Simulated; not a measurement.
Computed against measured: atomisation enthalpy at 298 K

10 molecules with two or more fluorines; the atomisation enthalpy at 298 K in kJ/mol, computed less measured. Shapes, held fixed at every level: PBE0-D4/def2-TZVP. Flexible molecules stand in one conformer, not always the lowest. Thermal terms are harmonic and unscaled (PBE0-D4/def2-TZVP); the spin-orbit lowering of the free atoms is taken from their spectra. Programs: an electronic-structure code. Measured values: Active Thermochemical Tables, CRC Handbook of Chemistry and Physics, NIST-JANAF tables.

Levels: A = wB97M-V/def2-TZVPP; B = wB97X-V/def2-TZVPP; C = MP2/def2-SVP.

```csv
molecule,from tabulated heats,A,B,C
BBrF2 (SMILES FB(F)Br),1661,0,-8,+21
BClF2 (chlorodifluoroborane),1736,+12,-2,+24
S2F2 (Difluorodisulfane),1049,-1,-11,-211
CBrF3 (bromofluoroform),1719,+4,+6,-13
CF4 (tetrafluoromethane),1968,+9,+7,+20
CHF3 (trifluoromethane),1869,+5,+4,-17
SiF4 (silicon tetrafluoride),2382,-32,-36,-128
"C2H4F2 (1,2-difluoroethane)",2915,+3,+1,-100
C3H4F4O (SMILES OCC(F)(F)C(F)F),4651,+28,+25,-82
C4F8 (octafluorocyclobutane),5045,+52,+59,+21
```

Which level does best on this set, which worst, and which err to one side?


```tsv
level	kind	mean error	mean absolute error	worst case
wB97M-V/def2-TZVPP	range-separated hybrid	+8.0	14.6	C4F8
wB97X-V/def2-TZVPP	range-separated hybrid	+4.5	15.9	C4F8
MP2/def2-SVP	perturbation theory	-46.5	63.7	S2F2
```

On this set wB97M-V/def2-TZVPP has the smallest mean absolute error and MP2/def2-SVP the largest. wB97M-V/def2-TZVPP is too high in 7 of 10. The heats of C3H4F4O, C4F8 come from older tables and can be uncertain by 10 kJ/mol or more. Heats of the atoms come from ATcT where it has them, that of boron, 570 kJ/mol, from recent work. The levels differ in basis as well as in method. The tabulated values of BBrF2, BClF2, S2F2 are in doubt (older tables, estimates, or at odds with other calculations) and kept here. Over the 7 molecules whose values aren't doubted the mean absolute errors are A 19.0; B 19.7; C 54.4. The smallest two are near a tie. Correlated wave functions converge slowly with the basis. Relativity is left out for Br. Outer-core shells of Br are correlated, in sets that cover them unevenly. The set is small.

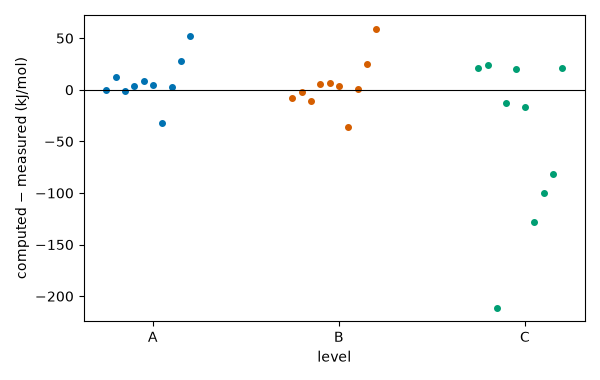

Errors of each level, one point a molecule.

Run times: 40 timed runs behind this (inputs of 4 to 12 atoms) took 0.5 s to 2 min of wall time each (median 3.8 s), on 2 to 4 threads of various AMD EPYC and Arm Neoverse processors (where recorded), plus one NVIDIA H100 GPU for 8 of the runs. For example: wB97X-V/def2-TZVPP single point (10 runs), 1.8 to 11 s each on 2 to 4 threads, plus one NVIDIA H100 GPU for 2 of the runs; wB97M-V/def2-TZVPP single point (10 runs), 2.4 to 12 s each on 2 to 4 threads, plus one NVIDIA H100 GPU for 2 of the runs; PBE0-D4/def2-TZVP vibrational analysis (10 runs), 10 s to 2 min each on 2 to 4 threads, plus one NVIDIA H100 GPU for 2 of the runs. This isn't a like-for-like benchmark. Some hosts and some GPUs were shared with other jobs. The program was a development build.
